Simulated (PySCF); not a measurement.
Consider C3ClN2O3 (SMILES O=C([O-])c1noc(Cl)n1) (charge −1).

Input

```
{"job": {"kind": "uv", "xc": "PBE0", "basis": "def2-SVPD", "nstates": 6, "ntriplets": 2}, "charge": -1, "multiplicity": 1}
O     -2.425463    -0.935066    -0.952726
C     -1.900324     0.058018    -0.465482
O     -2.330631     1.166930    -0.178717
C     -0.341180    -0.136321    -0.139072
N      0.320454    -1.230445    -0.353945
O      1.623105    -0.987714     0.062492
C      1.592734     0.276457     0.497823
Cl     3.023144     0.939866     1.094471
N      0.451722     0.854268     0.409978
```

Launched as:

```sh
OMP_NUM_THREADS=1 python probes_run.py task.json out
```

Geometry: GFN2-xTB.

All numbers below come from PBE0/def2-SVPD, SCF density, gas phase in PySCF.

### What can the converged electron density and electron localisation function tell about the bonding?

C–O (1.22 Å): the density is about 3.2 e/Å³ at the midpoint; the ELF peaks at about 0.90 between the atoms: a short, multiple covalent bond.
C–N (1.28 Å): ρ is about 2.8 e/Å³ halfway; the ELF peaks at about 0.90 between the atoms, as expected for localised, covalent bonding.
N–O (1.39 Å): the density is about 2.3 e/Å³ at the midpoint; the ELF peaks at about 0.85 between the atoms; localised, covalent bonding.
C–C (1.60 Å): ρ is about 1.5 e/Å³ halfway; the ELF peaks at about 0.95 between the atoms, as expected for a shared electron pair.

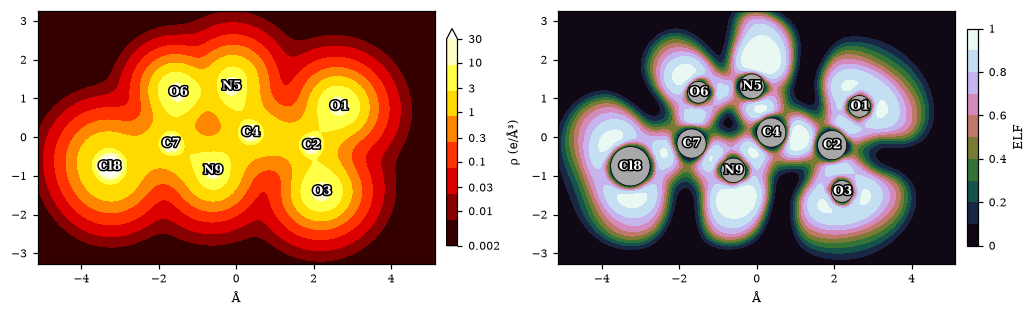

Computed electron density and electron localisation function on the molecular plane, in this order. Grey discs cover the atomic cores in the ELF map. 

The TDDFT PBE0/def2-SVPD run behind this (9 atoms in its input) took 53 s of wall time on one thread of Arm Neoverse N1, with a peak memory of 0.83 GiB. The host was shared, so the time is rough.
